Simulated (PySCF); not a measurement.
# C4H8Se: NMR shielding calculation

C4H8Se, computed with GIAO PBE0/pcSseg-1 NMR shielding, non-relativistic, gas phase (PySCF 2.14.0).

The geometry comes from this level: GFN2-xTB. Figures and captions count atoms from 1; the log counts them from 0 in places.

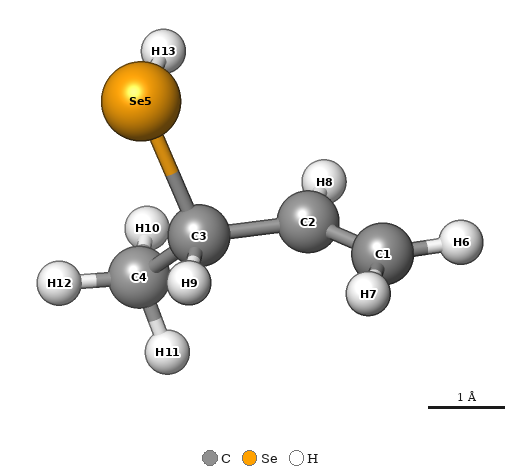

*The structure as given in the input (ball-and-stick view, seen at a tilt; atoms are numbered from 1 in the order of the input).*

Bond lengths as drawn: C–C 1.32 to 1.52 Å, C–H 1.08 to 1.09 Å, C–Se 2.02 Å and H–Se 1.45 Å.

**Input**
```
{"job": {"kind": "nmr", "xc": "PBE0", "basis": "pcSseg-1"}, "charge": 0, "multiplicity": 1}
C      2.131799    -0.035482    -0.011873
C      0.881665     0.118805    -0.411464
C     -0.297381     0.055193     0.488932
C     -1.399830    -0.844420    -0.040711
Se    -1.003501     1.925323     0.755430
H      2.959686     0.018725    -0.697614
H      2.375653    -0.225144     1.020612
H      0.656245     0.312397    -1.453101
H     -0.002569    -0.240359     1.500004
H     -1.717365    -0.522035    -1.031251
H     -1.030616    -1.866591    -0.112363
H     -2.262367    -0.831125     0.622403
H     -1.295806     2.135198    -0.646732
```

The first line tells a small driver script what to run in PySCF; the rest is the geometry in Å.

Launch command:
```bash
OMP_NUM_THREADS=1 python <driver script> task.json out
```

**Log**
```
coarse grid: 47832 points
cycle   1  E = -2557.9694578465  dE = -6.211e-01  |g| = 7.200e-01  |ddm| = 3.200e+00
cycle   2  E = -2557.9753927286  dE = -5.935e-03  |g| = 4.750e-01  |ddm| = 5.832e-01
cycle   3  E = -2558.0057886022  dE = -3.040e-02  |g| = 1.167e-01  |ddm| = 3.842e-01
cycle   4  E = -2558.0088502791  dE = -3.062e-03  |g| = 3.373e-02  |ddm| = 1.454e-01
cycle   5  E = -2558.0091622624  dE = -3.120e-04  |g| = 8.606e-03  |ddm| = 3.705e-02
cycle   6  E = -2558.0091788128  dE = -1.655e-05  |g| = 1.938e-03  |ddm| = 7.789e-03
cycle   7  E = -2558.0091796291  dE = -8.163e-07  |g| = 9.890e-04  |ddm| = 2.592e-03
final grid: 100888 points
cycle   8  E = -2558.0092187365  dE =  4.252e-07  |g| = 1.661e-03  |ddm| = 2.545e-03
cycle   9  E = -2558.0092172486  dE =  1.488e-06  |g| = 2.915e-03  |ddm| = 3.711e-03
cycle  10  E = -2558.0092194227  dE = -2.174e-06  |g| = 1.387e-04  |ddm| = 2.400e-03
cycle  11  E = -2558.0092194269  dE = -4.199e-09  |g| = 1.339e-05  |ddm| = 9.693e-05
cycle  12  E = -2558.0092194270  dE = -3.865e-11  |g| = 3.659e-06  |ddm| = 1.709e-05
```

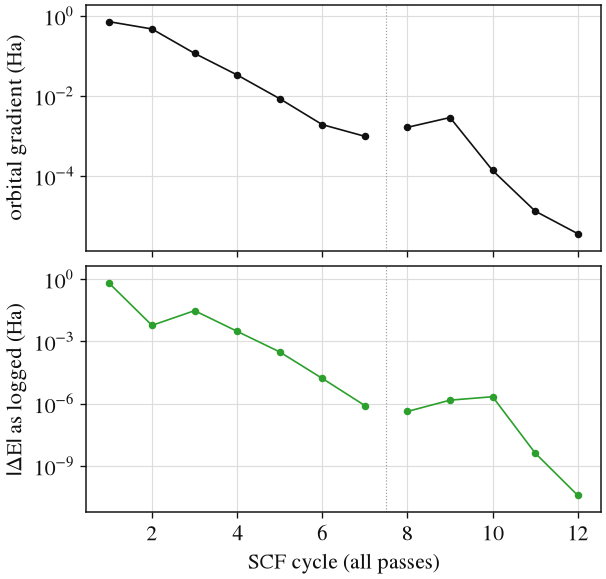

*Convergence of the self-consistent field: orbital gradient and size of the energy change against the SCF cycle. The dotted line marks the change from a coarse to the final integration grid.*

The first 7 cycles use a coarse grid, the final grid takes over at cycle 8, and the field converges after 12 cycles in all.

```
converged SCF energy = -2558.0092194270

GIAO shielding tensors (ppm)
atom      isotropic    diamagn.    paramagn.     s11        s22        s33       span
  0 C       68.613     253.270    -184.657    -38.275     85.067    159.048    197.322
  1 C       33.264     255.834    -222.570    -92.673     51.111    141.354    234.027
  2 C      136.542     244.597    -108.055    124.300    136.446    148.880     24.580
  3 C      156.243     246.719     -90.475    136.662    149.270    182.799     46.136
  4 Se    1520.334    2998.640   -1478.306    854.610   1506.684   2199.708   1345.098
  5 H       26.526      29.313      -2.788     23.663     25.277     30.637      6.974
  6 H       26.293      31.103      -4.810     22.562     25.316     31.002      8.440
  7 H       25.685      32.309      -6.624     21.887     25.339     29.830      7.944
  8 H       28.555      31.768      -3.213     25.246     26.380     34.039      8.793
  9 H       30.375      30.372       0.003     26.829     29.213     35.082      8.254
 10 H       30.116      29.613       0.504     25.362     27.134     37.854     12.492
 11 H       29.734      29.388       0.346     25.365     28.223     35.614     10.248
 12 H       29.475      30.620      -1.144     21.968     27.192     39.266     17.299
```

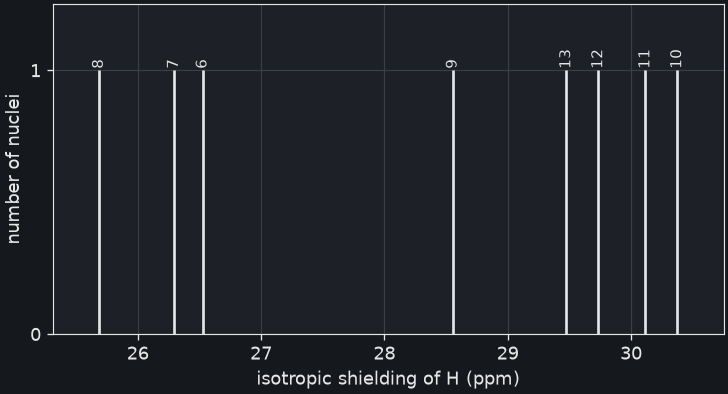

*Isotropic shieldings of the hydrogen nuclei in this fixed geometry, labelled by atom number; shielding grows to the right, so chemical shift grows to the left.*

The least shielded is H8 (25.7 ppm), the most shielded H10 (30.4 ppm).

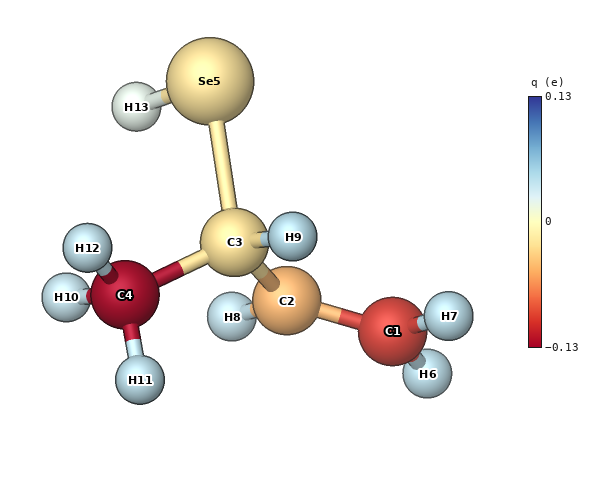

*Hirshfeld charges, as the colour of each atom (ball-and-stick view, seen at a tilt; atoms are numbered from 1 in the order of the input).*

By element: C −0.13 to −0.02, Se −0.02 and H +0.02 to +0.05 e.

**Results in brief**

| quantity | value |
| --- | --- |
| outcome | converged |
| total energy | −2558.009219 hartree |
| HOMO | −6.37 eV |
| LUMO | −0.37 eV |
| dipole moment | 1.48 D |
| isotropic shielding, C | 33.3 to 156.2 ppm |
| isotropic shielding, Se | 1520.3 ppm |
| isotropic shielding, H | 25.7 to 30.4 ppm |
| hardware | 1 CPU thread, shared host |
| wall time | 14 s |
| peak memory | 0.82 GiB |

**Notes**

Spin–orbit coupling is left out, which matters for the heavy atoms.

Hardware: one thread of Arm Neoverse V2. The machine was shared with other jobs.
